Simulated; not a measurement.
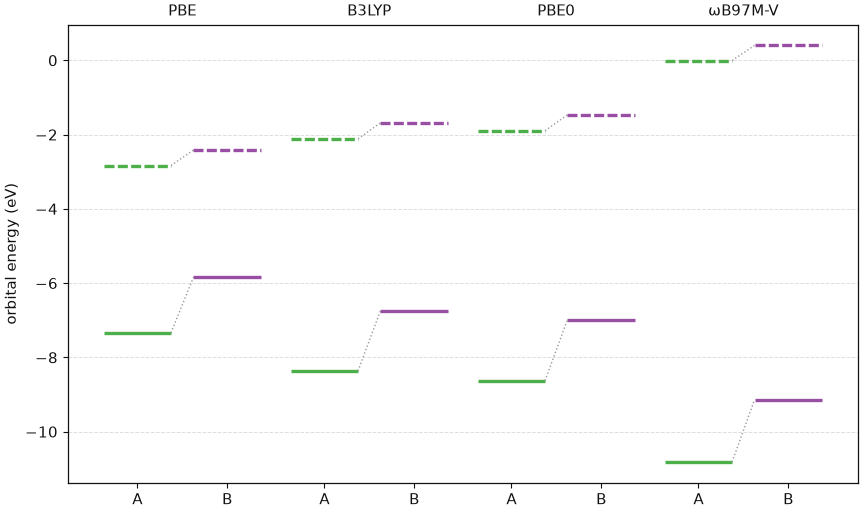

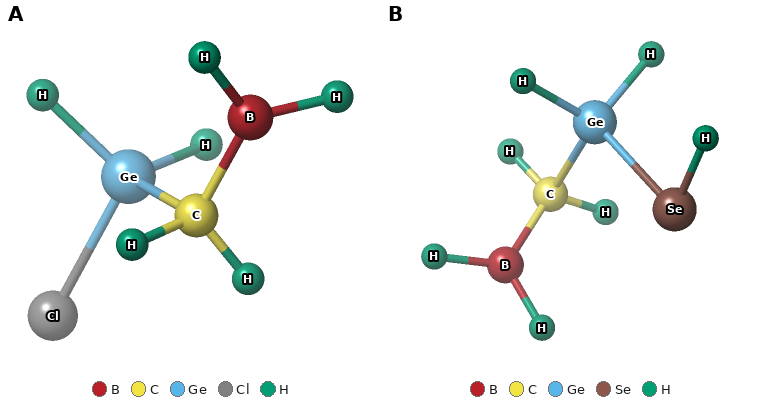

One change: A, CH₆BClGe (SMILES B[CH2][GeH2][Cl]), becomes B, CH₇BGeSe (SMILES B[CH2][GeH2][SeH]). Cl on Ge is replaced by SeH. HOMO (solid) and LUMO (dashed) computed in def2-TZVPP at PBE0-D4/def2-TZVP geometries, both minima by their frequencies, gas phase. Empty levels above zero depend strongly on the basis.

Question: What does the change do to HOMO and LUMO?

Answer: PBE: the HOMO rises by 1.49 eV, the LUMO rises by 0.42 eV, and the separation goes from 4.50 to 3.43 eV. B3LYP: the HOMO rises by 1.62 eV, the LUMO rises by 0.43 eV, and the separation goes from 6.25 to 5.06 eV. PBE0: the HOMO rises by 1.65 eV, the LUMO rises by 0.43 eV, and the separation goes from 6.73 to 5.51 eV. ωB97M-V: the HOMO rises by 1.67 eV, the LUMO rises by 0.41 eV, and the separation goes from 10.81 to 9.54 eV.

Question: Do the functionals agree on the effect?

Answer: They agree on the direction for both levels; the HOMO shift lies between 1.49 and 1.67 eV and the LUMO shift between 0.41 and 0.43 eV, while the separations themselves differ by up to 6.3 eV between functionals.

Known limits of this run: one conformer of each flexible molecule.
